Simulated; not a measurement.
# Amorphous 68HfO₂–32Y₂O₃ (mol %): distribution of bond angles

Amorphous 68HfO₂–32Y₂O₃ (mol %) at 7.02 g/cm³. 91 atoms were held at 5000 K as a melt, then quenched to 300 K at 50 K/ps, with the pair potential of Pedone and co-workers (2006); then Hf took the place of Zr and Y took the place of Er. After that cell and atoms were relaxed with PBE, which took the density from 6.62 to 7.02 g/cm³.

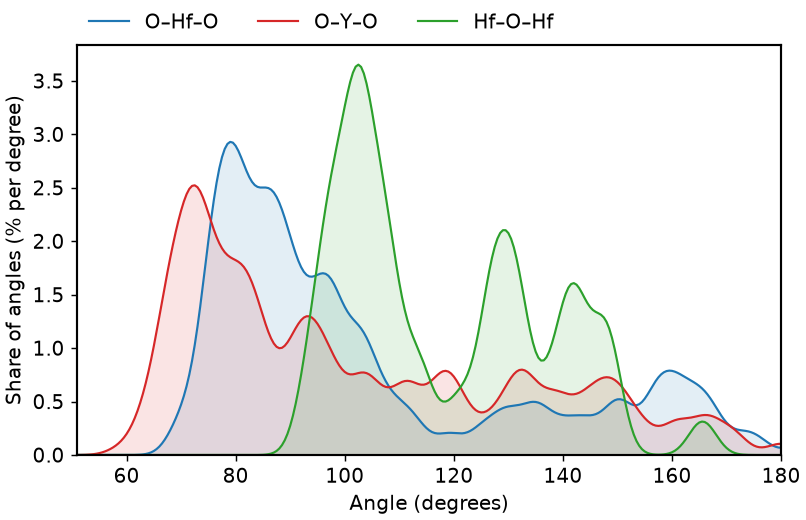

The O–Hf–O angles average 104.1° with a standard deviation of 29.4°; 14 of the 17 Hf atoms have six neighbours, 2 five and 1 seven, counted to 2.6 Å. The O–Y–O angles average 101.4° with a standard deviation of 30.3°; 7 of the 16 Y atoms have six neighbours, 7 seven, 1 five and 1 eight, counted to 3.0 Å. The Hf–O–Hf angles average 118.1° with a standard deviation of 18.6°. The curves are smoothed by 2.5°.

Values given without a source come from calculations.

The run (cell relaxation, PBE, Y16Hf17O58, 91 atoms, k-mesh 1×1×1, cutoff 420 eV) took 5.1 min on 4 threads of Intel Xeon at 2.80GHz (Skylake/Cascade Lake), shared host.
